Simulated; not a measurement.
**ZrSe2 monolayer (1T) under uniaxial strain along the armchair direction, normal to a, with the width clamped**

Wanted: the shifts of the zone-centre modes of ZrSe2 monolayer (1T) with strain.

Program: an electronic-structure code. Level of theory: DFT PBE, scalar-relativistic, plane waves, PAW; PAW set soft_1. Results are calculated unless marked as measured.

### 1. The starting structure

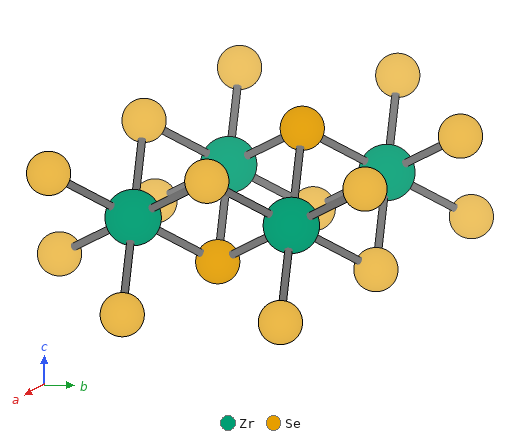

The cell as given, from a free direction (zirconium teal, selenium orange). Some periodic images of atoms are drawn too.

The cell holds 3 atoms: 1 Zr and 2 Se. Its edges and angles: a = 3.750 Å, b = 3.750 Å, c = 29.927 Å, α = 90.0°, β = 90.0°, γ = 120.0°. Vacuum lies along c. The height across the vacuum is the one that the program set for its solve, not the one typed.

### 2. A rough relaxation first

The start is far from rest, so a relaxation with loose tolerances brings it close first. The program lengthens the typed cell of 20.0 Å along the normal to 29.9 Å, as its cut-off of the electrostatics needs, and moves no atom.

input.yaml

```yaml
crystal:
  lattice:
    - [3.75, 0.0, 0.0]
    - [-1.875, 3.2476, 0.0]
    - [0.0, 0.0, 20.0]
  atoms:
    - { symbol: Zr, position: [0.0, 0.0, 0.5] }
    - { symbol: Se, position: [0.333333, 0.666667, 0.57659] }
    - { symbol: Se, position: [0.666667, 0.333333, 0.42341] }
  periodic: [true, true, false]
kpoints:
  mp_grid: { grid: [6, 6, 1] }
hamiltonian:
  xc: pbe
  pseudopotentials: { kind: paw, paw: { folder: soft_1 } }
scf:
  occupations: { method: gaussian, width: 0.1 }
output:
  forces: true
  stress: true
  eigenvalues: true
relax:
  adjacent_minimum: "off"
  f_tol: 0.05
  max_steps: 80
  cell: { stress_2d_tol: 0.02 }
```

Started as:

```console
dft run input.yaml --threads 4 --pin off --max-ram 16384MiB --backend cpu --events-out ev --progress --plain --runs-dir out
```

Numbers of over 12 decimals in the logs are rounded to 6 here.

Output:

```text
[...]
F+E_penalty+E_count = -15126.08820206 eV   max|allowed force component| = 7.928e-3 eV/Å   (the final SCF, on the basis selected at the relaxed cell)
  cell:  # Å, volume = 375.4328 Å³
    - [3.805991, 0.0, 0]
    - [-1.902996, 3.296085, 0]
    - [0, 0, 29.927200]
  atoms:
    - { symbol: Zr, position: [0, 0, 0.334144] }
    - { symbol: Se, position: [0.333333, 0.666667, 0.386884] }
    - { symbol: Se, position: [0.666667, 0.333333, 0.281404] }
[key lines of the parts left out:]
SCF converged after 9 iterations
Free energy (F): -15126.088202 eV
Fermi energy:    -5.381779 eV
P = ½ c Tr σ = 0.0028 N/m
```

The job ended after 3.9 s (4 threads of AMD EPYC 9R45, shared host; peak memory 0.81 GiB).

The steps of the relaxation:

| step | energy less that of the first step (eV) | largest force component (eV/Å) | volume (Å³) |
| --- | --- | --- | --- |
| 1 | 0.0000 | 0.7468 | 364.47 |
| 2 | 0.1161 | 1.2439 | 371.59 |
| 3 | -0.0654 | 0.0876 | 374.70 |
| 4 | -0.0662 | 0.0078 | 375.43 |
| 5* | -0.0663 | 0.0079 | 375.43 |

Relaxation steps marked * repeat the geometry before them on a plane-wave basis chosen anew for their cell, so energy and pressure can jump there. Relaxation step 2 was tried and not accepted.

The run keeps the 12 symmetry operations that it works with, so distortions that break them were not tested.

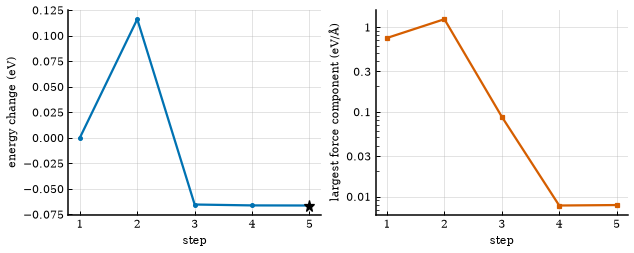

Energy and largest force along the relaxation. Stars mark steps on a basis chosen anew.

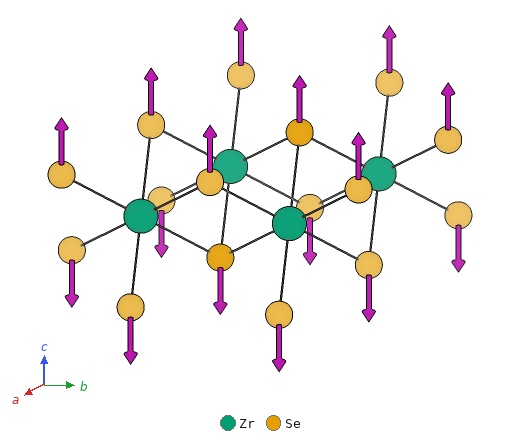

Displacements in the relaxation, exaggerated, measured against the changing cell; the longest in the cell stands for 0.05 Å. Some periodic images of atoms are drawn too.

```csv
cell as run,before,after,change
a (Å),3.750,3.806,+1.5 %
b (Å),3.750,3.806,+1.5 %
```

The atoms that moved most (Å, along periodic axes as changes of fractional coordinates times the final cell, across vacuum about the mean position):

```
atom     dx     dy      dz  length
 Se2  0.000  0.000   0.047   0.047
 Se3  0.000  0.000  -0.047   0.047
```

Final coordinates:

```xyz
3
Lattice="3.8060 0.0000 0.0000 -1.9030 3.2961 0.0000 0.0000 0.0000 29.9272" Properties=species:S:1:pos:R:3
Zr    0.0000    0.0000   10.0000
Se    0.0000    2.1974   11.5784
Se    1.9030    1.0987    8.4216
```

Numbers from this step:

- gap on the k-mesh: 0.5140 eV
- area per atom: 4.182 Å²

The relaxation ends with a largest force component of 0.0079 eV/Å.

### 3. Bringing the structure to rest

Harmonic phonons are second derivatives at a point where the forces vanish, and they are wanted at zero stress, so atoms and cell are relaxed first.

input.yaml

```yaml
crystal:
  lattice:
    - [3.8059910127, 0.0, 0.0]
    - [-1.9029955063, 3.2960849035, 0.0]
    - [0.0, 0.0, 29.9272]
  atoms:
    - { symbol: Zr, position: [0.0, 0.0, 0.3341441899] }
    - { symbol: Se, position: [0.3333333333, 0.6666666667, 0.386883974] }
    - { symbol: Se, position: [0.6666666667, 0.3333333333, 0.2814044058] }
  periodic: [true, true, false]
kpoints:
  mp_grid: { grid: [12, 12, 1] }
hamiltonian:
  xc: pbe
  pseudopotentials: { kind: paw, paw: { folder: soft_1 } }
scf:
  occupations: { method: gaussian, width: 0.02 }
output:
  forces: true
  stress: true
  eigenvalues: true
  write_density: true
  write_potential: true
  elf: true
  volumetric_format: npy
relax:
  adjacent_minimum: "off"
  f_tol: 0.005
  max_steps: 80
  cell: { stress_2d_tol: 0.02 }
```

Output:

```text
[...]
Crystal: 3 atoms, lattice volume = 375.433 Å³
Basis set: ecut = 420 eV, 7301 PW (Γ), exchange–correlation on 54×54×432 points (8 copies of the dense FFT grid, shifted against one another)
Bands: 27, of which v1, the nominal top of the filled ones, is band 22 counted from 1 (21 counted from 0)
Symmetry: 12 space group operations
[...]
k-points: 19 of 144
[...]
SCF iter   1: F=—  HF=-15126.609995 eV  |F-HF|=—  |Δ(HF+E_count)|=         —  Δρ=1.76e-2  dr2=1.82e0  ethr=3.10e-3  ⟨swp⟩=13.7  Hψ=3331  notcnv=0
[...]
SCF iter  10: F=-15126.106632 eV  HF=-15126.106632 eV  |F-HF|=4.00e-11  |Δ(HF+E_count)|=  5.86e-10  Δρ=8.20e-8  dr2=1.96e-11  ethr=1.00e-12  ⟨swp⟩=7.3  Hψ=3030  notcnv=0
SCF 1 converged in 10 iterations: F = -15126.106632 eV  dr2 = 1.96e-11
[...]
relax step   1: F+E_penalty+E_count = -15126.10663152 eV  Δ(F+E_penalty+E_count) = +0.000e0 eV  max|allowed force component| = 6.934e-3 eV/Å  Δτ_max = 0.0000 Å  P = -0.127 N/m  Ω = 375.433 Å³  fix = [c, alpha, beta]  reactions: c -0.000 N/m  (10 SCF iters, dr2 threshold 1.00e-7 eV, accepted)
Crystal: 3 atoms, lattice volume = 374.024 Å³
[...]
SCF iter   6: F=-15126.106793 eV  HF=-15126.106793 eV  |F-HF|=7.85e-9  |Δ(HF+E_count)|=   2.28e-8  Δρ=9.17e-7  dr2=1.11e-8  ethr=5.26e-11  ⟨swp⟩=15.4  Hψ=4357  notcnv=0
SCF 2 converged in 6 iterations: F = -15126.106793 eV  dr2 = 1.11e-8
relax step   2: F+E_penalty+E_count = -15126.10679314 eV  Δ(F+E_penalty+E_count) = -1.616e-4 eV  max|allowed force component| = 2.475e-2 eV/Å  Δτ_max = 0.0065 Å  P = -0.052 N/m  Ω = 374.024 Å³  energy of the carried Pulay correction = +1.415e-5 eV  fix = [c, alpha, beta]  reactions: c -0.000 N/m  (6 SCF iters, dr2 threshold 2.31e-8 eV, accepted)
Crystal: 3 atoms, lattice volume = 373.957 Å³
[...]
SCF iter   5: F=-15126.106854 eV  HF=-15126.106854 eV  |F-HF|=1.72e-8  |Δ(HF+E_count)|=  9.09e-12  Δρ=1.42e-6  dr2=5.54e-9  ethr=8.70e-11  ⟨swp⟩=15.9  Hψ=4532  notcnv=0
SCF 3 converged in 5 iterations: F = -15126.106854 eV  dr2 = 5.54e-9
relax step   3: F+E_penalty+E_count = -15126.10685422 eV  Δ(F+E_penalty+E_count) = -6.107e-5 eV  max|allowed force component| = 4.315e-3 eV/Å  Δτ_max = 0.0028 Å  P = +0.019 N/m  Ω = 373.957 Å³  energy of the carried Pulay correction = +1.483e-5 eV  fix = [c, alpha, beta]  reactions: c +0.000 N/m  (5 SCF iters, dr2 threshold 3.83e-8 eV, accepted)
[...]
SCF iter   1: F=—  HF=-15126.106780 eV  |F-HF|=—  |Δ(HF+E_count)|=         —  Δρ=1.86e-6  dr2=1.13e-8  ethr=8.02e-7  ⟨swp⟩=5.9  Hψ=4976  notcnv=0
eigensolver tolerance schedule: the retry pair's looser diagonalisation over-reported the residual by 31259.57 of it (diagonalisation noise at an unbounded share of the residual, at the tolerance the schedule requests for it); recorded, not acted on — ethr = c·dr2/N_el stays at c = 1.0e-1
[...]
SCF iter   2: F=—  HF=-15126.106839 eV  |F-HF|=—  |Δ(HF+E_count)|=   5.97e-5  Δρ=1.42e-6  dr2=7.68e-9  ethr=2.57e-11  ⟨swp⟩=6.4  Hψ=1941  notcnv=0
[...]
SCF iter   8: F=-15126.106839 eV  HF=-15126.106839 eV  |F-HF|=5.64e-11  |Δ(HF+E_count)|=  5.09e-11  Δρ=7.06e-9  dr2=1.16e-13  ethr=1.00e-12  ⟨swp⟩=10.5  Hψ=2920  notcnv=0
SCF 4 converged in 8 iterations: F = -15126.106839 eV  dr2 = 1.16e-13
relax step   4: F+E_penalty+E_count = -15126.10683939 eV  Δ(F+E_penalty+E_count) = +1.483e-5 eV  max|allowed force component| = 4.325e-3 eV/Å  Δτ_max = 0.0000 Å  P = +0.019 N/m  Ω = 373.957 Å³  fix = [c, alpha, beta]  reactions: c +0.000 N/m  stress off target by 1.88e-2 N/m on what of the cell is left free  SCF on the basis re-selected at this cell (its energy is not comparable with the rows above)  (8 SCF iters)
basis re-selected at this cell: Δ(F+E_penalty+E_count) = +1.483e-5 eV, ΔP = +0.000 N/m vs the last step (what re-selecting the basis moved, of the pressure what is left beyond the Pulay correction that the steps carried, after the strain that the cell walked since its last selection, with what the two solves' SCF thresholds leave and, on support functions, any second-order correction that the steps lacked; it is no m [...]
SCF converged after 8 iterations
Free energy (F): -15126.106839 eV
[...]
Internal energy: -15126.106839 eV  (E = F + TS)
E sigma→0 (E₀):  -15126.106839 eV
Fermi energy:    -5.371595 eV
[...]
--- Forces (eV/Å), atoms counted from 1 ---
  atom   1  Zr    -0.00000000     0.00000000     0.00000000
  atom   2  Se     0.00000000     0.00000000     0.00432531
  atom   3  Se    -0.00000000    -0.00000000    -0.00432531
  max |Σ_I F_I| component: 1.16e-18 eV/Å
--- 2D stress c σ (N/m, compression-positive) ---
        0.018844      -0.000000      -0.000000
       -0.000000       0.018844      -0.000000
       -0.000000      -0.000000       0.000000
  P = ½ c Tr σ = 0.0188 N/m
--- Band table (eV; the first three rows and the last of 19) ---
  k-point 0: bands = [... 18 lower, -8.1040, -6.7320, -5.6227, -5.6227, -4.4941, -4.4941, -3.9073, -1.1359, ... 1 higher]
  k-point 1: bands = [... 18 lower, -8.0703, -6.5473, -6.1952, -5.8737, -4.4210, -4.2197, -3.7478, -1.5802, ... 1 higher]
  k-point 2: bands = [... 18 lower, -7.9918, -7.1984, -6.3195, -6.2762, -4.5323, -3.7634, -3.4307, -2.0211, ... 1 higher]
  k-point 18: bands = [... 18 lower, -9.0136, -7.7092, -7.7092, -7.5708, -3.7642, -3.1897, -3.1897, -1.2322, ... 1 higher]
--- Relaxed structure (3 steps of the walk, 3 accepted, 1 SCFs on fresh bases) ---
[...]
cell:  # Å, volume = 373.9568 Å³
    - [3.798502, -2.881067709224799e-11, 0]
    - [-1.899251, 3.289599, 0]
    - [0, 0, 29.9272]
  atoms:
    - { symbol: Zr, position: [0, 0, 0.3341441899] }
    - { symbol: Se, position: [0.333333, 0.666667, 0.387006] }
    - { symbol: Se, position: [0.666667, 0.333333, 0.281282] }
```

The job ended after 6.1 s (4 threads; peak memory 0.89 GiB).

Step by step:

```
step  energy less that of the first step (eV)  largest force component (eV/Å)  volume (Å³)
   1                                   0.0000                          0.0069       375.43
   2                                  -0.0002                          0.0247       374.02
   3                                  -0.0002                          0.0043       373.96
  4*                                  -0.0002                          0.0043       373.96
```

Relaxation steps marked * repeat the geometry before them on a plane-wave basis chosen anew for their cell, so energy and pressure can jump there.

The run keeps the 12 symmetry operations that it works with, so distortions that break them were not tested.

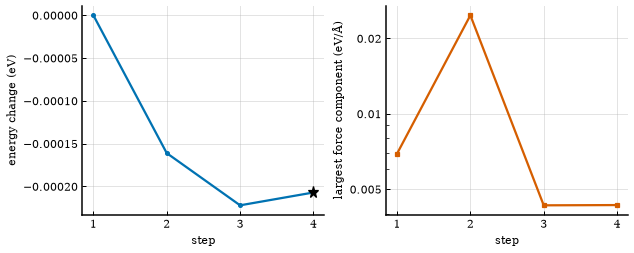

Energy and largest force along the relaxation. Stars mark steps on a basis chosen anew.

```
cell as run  before  after  change
      a (Å)   3.806  3.799  -0.2 %
      b (Å)   3.806  3.799  -0.2 %
```

Final coordinates:

```
Zr Se
1.0
     3.79850    0.00000    0.00000
    -1.89925    3.28960    0.00000
     0.00000    0.00000   29.92720
Zr Se
1 2
Direct
  0.00000 0.00000 0.33414
  0.33333 0.66667 0.38701
  0.66667 0.33333 0.28128
```

Numbers from this step:

```yaml
gap_on_the_k_mesh: 0.5025 eV
area_per_atom: 4.165 Å²
```

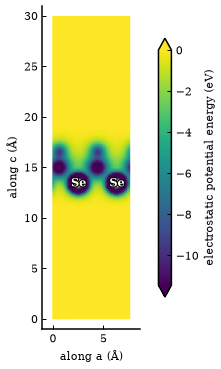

Electrostatic potential energy in the ac plane at fractional y = 0.333, with atoms of Se within 0.2 Å of it. With pseudopotentials it is smooth inside the atoms' cores, unlike the true potential.

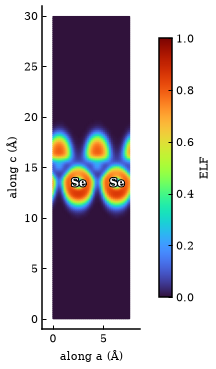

ELF in the ac plane at fractional y = 0.333, with atoms of Se within 0.2 Å of it. It is the smooth field of the valence electrons, not physical close to the nuclei.

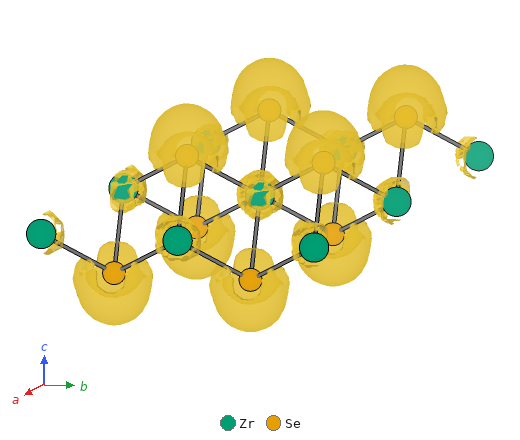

Surface of ELF = 0.78. 2×2×1 cells are drawn.

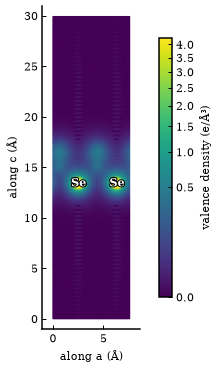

Valence density in the ac plane at fractional y = 0.333, with atoms of Se within 0.2 Å of it. It is the smooth field of the valence electrons, not physical close to the nuclei. The colour scale is stretched toward low values.

The cell shrank by 0.2 % in its periodic edges.

### 4. Tight relaxation

Phonons need small forces and stress, so the relaxation is finished with tight tolerances on 12×12×1 k points.

input.yaml, the sections that differ from step 3:

```yaml
crystal:
  lattice:
    - [3.7985019332, 0.0, 0.0]
    - [-1.8992509666, 3.2895991705, 0.0]
    - [0.0, 0.0, 29.9272]
  atoms:
    - { symbol: Zr, position: [0.0, 0.0, 0.3341441899] }
    - { symbol: Se, position: [0.3333333333, 0.6666666667, 0.3870061968] }
    - { symbol: Se, position: [0.6666666667, 0.3333333333, 0.281282183] }
  periodic: [true, true, false]
scf:
  occupations: { method: fixed }
relax:
  adjacent_minimum: "off"
  f_tol: 0.001
  max_steps: 60
  cell: { stress_2d_tol: 0.002 }
# kpoints, hamiltonian, output: as in step 3
```

Output:

```text
[...]
Crystal: 3 atoms, lattice volume = 373.957 Å³
Basis set: ecut = 420 eV, 7301 PW (Γ), exchange–correlation on 54×54×432 points (8 copies of the dense FFT grid, shifted against one another)
Bands: 27, of which v1, the nominal top of the filled ones, is band 22 counted from 1 (21 counted from 0)
Symmetry: 12 space group operations
[...]
k-points: 19 of 144
[...]
--- Relaxed structure (3 steps of the walk, 2 accepted, 1 SCFs on fresh bases) ---
[...]
cell:  # Å, volume = 374.0336 Å³
    - [3.798892, 0.0, 0.0]
    - [-1.899446, 3.289937, 0.0]
    - [0.0, 0.0, 29.9272]
  atoms:
    - { symbol: Zr, position: [0, 0, 0.3341441899] }
    - { symbol: Se, position: [0.333333, 0.666667, 0.387015] }
    - { symbol: Se, position: [0.666667, 0.333333, 0.281273] }
[key lines of the parts left out:]
SCF converged after 10 iterations
Free energy (F): -15126.106842 eV
Fermi energy:    -5.623205 eV
P = ½ c Tr σ = 0.0012 N/m
```

Run time: 7 s. Hardware: 4 threads; peak memory 0.88 GiB; 26 s of CPU time.

Little changed from the start: no atom moved by 0.005 Å and no cell edge by 0.1 %.

Numbers from this step:

```
gap on the k-mesh : 0.5026 eV
area per atom     : 4.166 Å²
```

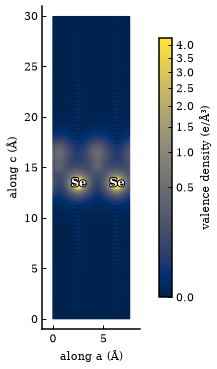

Valence density in the ac plane at fractional y = 0.333, with atoms of Se within 0.2 Å of it. It is the smooth field of the valence electrons, not physical close to the nuclei. The colour scale is stretched toward low values.

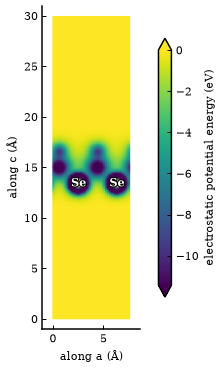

Electrostatic potential energy in the ac plane at fractional y = 0.333, with atoms of Se within 0.2 Å of it. With pseudopotentials it is smooth inside the atoms' cores, unlike the true potential.

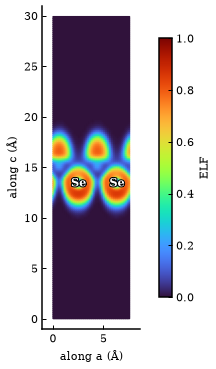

ELF in the ac plane at fractional y = 0.333, with atoms of Se within 0.2 Å of it. It is the smooth field of the valence electrons, not physical close to the nuclei.

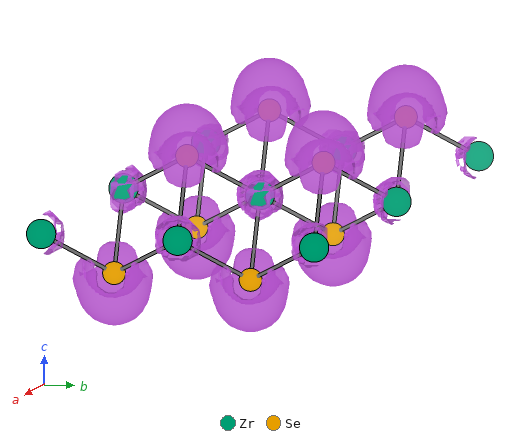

Surface of ELF = 0.78. 2×2×1 cells are drawn.

The largest force component left is 0.070 meV/Å, within the tolerances set.

[end of part 1 of 2]

[Logs are printed without paths, hosts, clocks, repeated set-up lines and the standing remarks that a program may print on its own settings, such as how far it seeks lower states.]

[Hosts, paths, dates, database ids (printed as entryN), source tags and the programs' standing remarks are cut or masked in the printed files.]
